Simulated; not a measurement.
**AsH4OP (SMILES PO[AsH2]): density, localisation and related maps**

```
atom    x (Å)    y (Å)    z (Å)
   P  -1.0215   0.8021  -0.8542
   O  -0.0229  -0.2988  -0.1398
  As   1.1618   0.2950   1.0936
   H  -2.2525   0.0982  -0.7056
   H  -0.8793   0.3661  -2.2039
   H   0.7752  -0.7317   2.1586
   H   2.3004  -0.5990   0.6055
```

Geometry: PBE0-D4/def2-TZVP.

These are results of an electronic-structure code, RKS PBE0-D4/def2-TZVPP, not measurements.

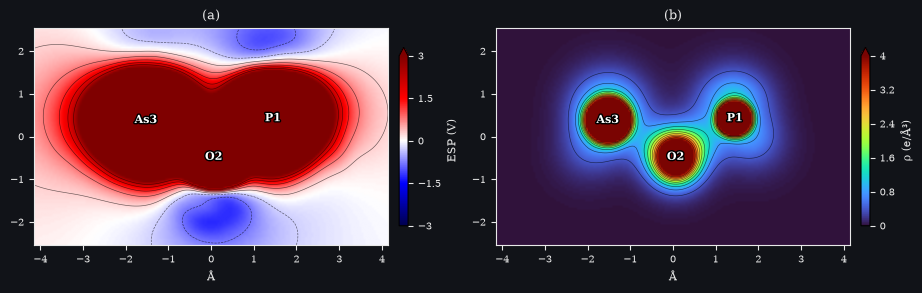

Figure 1. (a) electrostatic potential; (b) electron density on the plane of atoms P1, O2 and As3.

Question: Describe what can be read from this map.

Answer:
- Atoms in the plane: P, O and As.
- P–O (1.65 Å): ρ is about 1.3 e/Å³ halfway.
- As–O (1.81 Å): ρ at the midpoint is about 0.99 e/Å³.
- In this plane, outside the dense part of the molecule, the potential is most negative (−1.3 V) near O2.

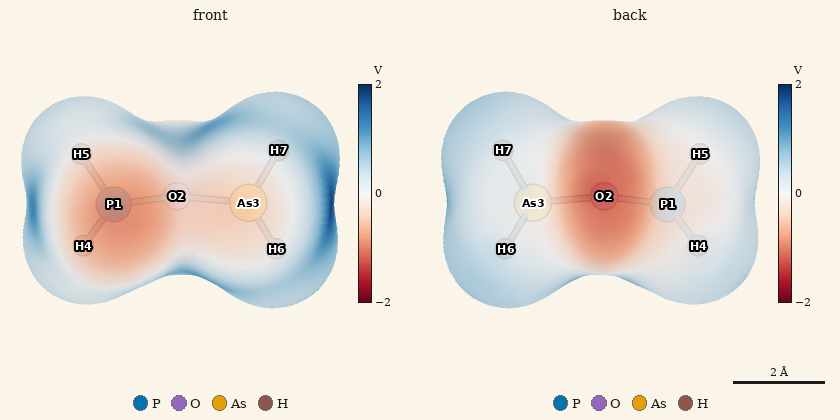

Figure 2. The molecular electrostatic potential painted on the density surface at 0.002 e/bohr³, seen from the front and from behind; the colour scale runs from red (negative) to blue (positive).

Question: Where is the surface potential most negative and most positive?

Answer: The most negative region (about −1.2 V, or −28 kcal/mol for a unit charge) lies over O2, the most positive (about +1.8 V, or +42 kcal/mol for a unit charge) over As3. O2 is a likely acceptor of a hydrogen bond.

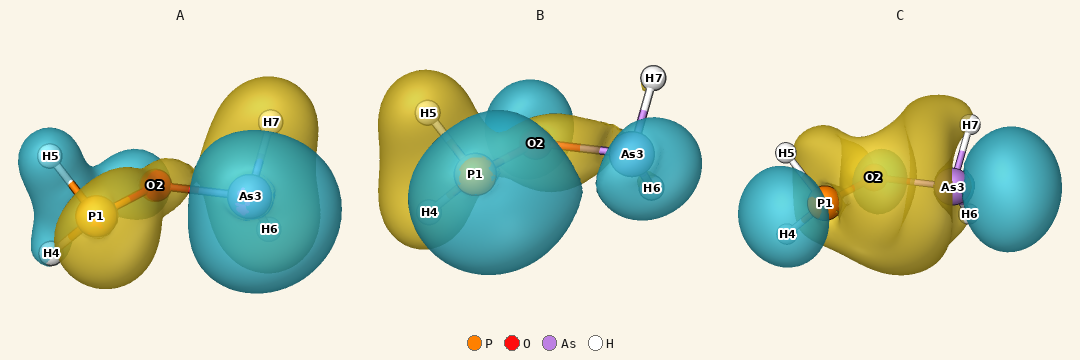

Figure 3. Three frontier orbitals at ±0.08 Å⁻³ᐟ² (yellow and cyan are the two phases), in no order.

Question: Which picture is the HOMO−1, the HOMO and the LUMO?

Answer: A is the HOMO−1 (−7.91 eV). Its weight (Hirshfeld) is mainly on As3 (about 60 %), P1 (about 15 %), H6 (about 10 %) and H7 (about 5 %). B is the HOMO (−7.05 eV). Its weight (Hirshfeld) is mainly on P1 (about 60 %), O2 (about 20 %) and As3 (about 10 %). C is the LUMO (−1.04 eV). Its weight (Hirshfeld) is mainly on As3 (about 50 %), P1 (about 25 %) and O2 (about 15 %).

Question: What is the HOMO–LUMO gap?

Answer: 6.01 eV between the orbital energies.

Timing: the PBE0-D4/def2-TZVPP single point behind this (7 atoms in its input) took 2.4 s (wall time) on 2 threads of Arm Neoverse V2. Launch command: `dft run in.yaml --threads 2 --pin off --events-out ev --progress --plain --max-ram 4352MiB`. The host was shared, and the program was a development build.
